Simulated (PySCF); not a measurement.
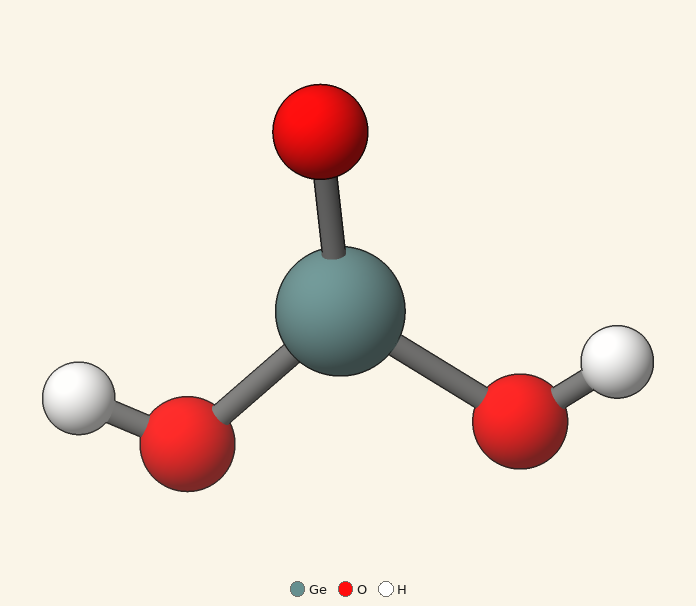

Rendered structure (ball-and-stick style).

The computed structure is the end point of a B3LYP/def2-SVP optimisation.

Identify the structure.

It has 6 atoms: 1 germanium, 2 hydrogen and 3 oxygen (GeH₂O₃). SMILES: `[O]=[Ge]([OH])[OH]`. The point group is C2v. All atoms lie on one plane. Coordination: 1 Ge trigonal planar; 2 O bent.

The calculation behind this (6 atoms in its input) took 35 s of wall time on 4 threads (processor not recorded).
